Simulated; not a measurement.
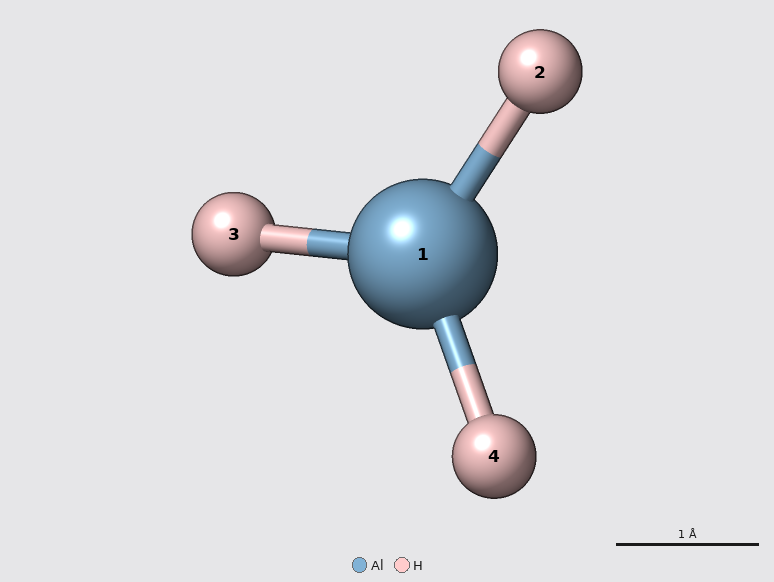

The atoms are numbered. The geometry was computed by an optimisation with PBE0-D4/def2-TZVP.

Give these bond angles: H2–Al1–H3.

```tsv
angle	degrees
H2–Al1–H3	120.0
```

The PBE0-D4/def2-TZVP relaxation behind this (4 atoms in its input) took 0.95 s of wall time on 4 threads (processor not recorded). The program was a development build.
